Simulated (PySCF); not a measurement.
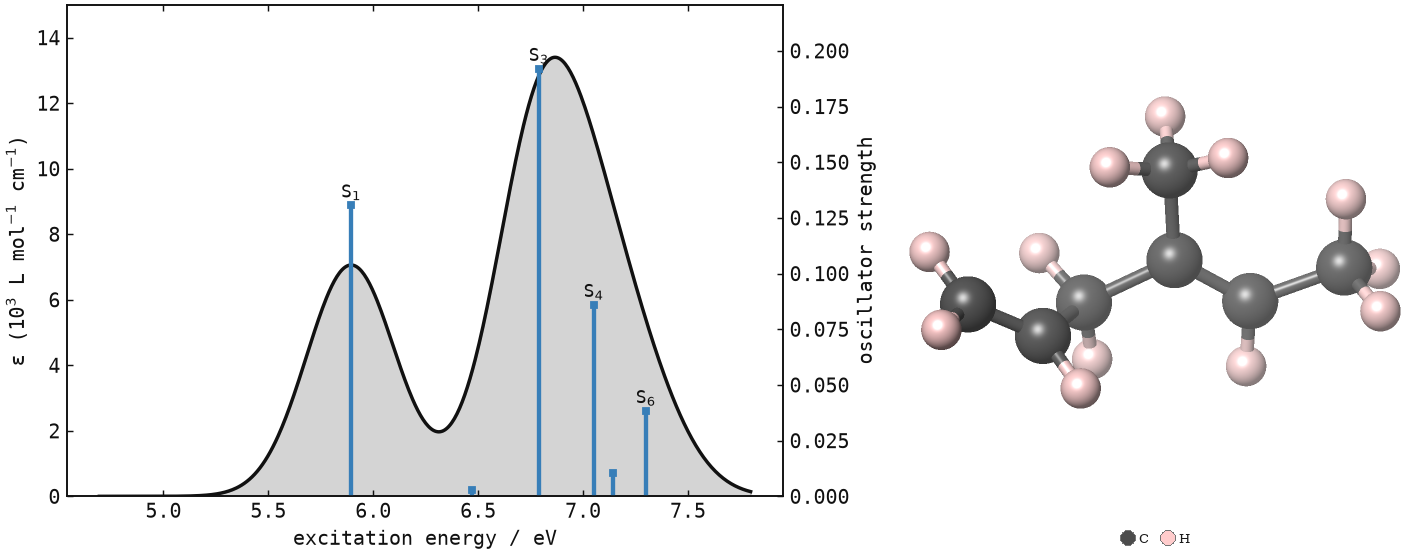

Computed absorption of C₇H₁₂, SMILES C=CC/C(C)=C/C. Vertical TDDFT excitations, PBE0/def2-SVPD with PySCF, at a GFN2-xTB geometry (no frequency check), gas phase. Only the first 6 singlet excitations are included; each is broadened by a Gaussian of 1/e half-width 0.30 eV. Sticks give oscillator strengths (right axis).

### Where is the lowest singlet, and is it bright?

S1 lies at 5.89 eV (210 nm) with f = 0.131, mainly HOMO → LUMO (92 %); it is bright.

### Which of the computed transitions is the brightest, and what character does the calculation give it?

S3 at 6.79 eV (183 nm), f = 0.192, mainly HOMO−1 → LUMO (81 %).

Note: states above the negative HOMO energy depend on the basis; the tight-binding geometry is rougher than a DFT one and adds to the error; one conformer of a flexible molecule; core orbitals are frozen in the response.

Cost: the TDDFT PBE0/def2-SVPD run behind this (19 atoms in its input) took 41 s on one thread of Arm Neoverse V1, with a peak memory of 0.96 GiB. The host was shared, so the time is rough.
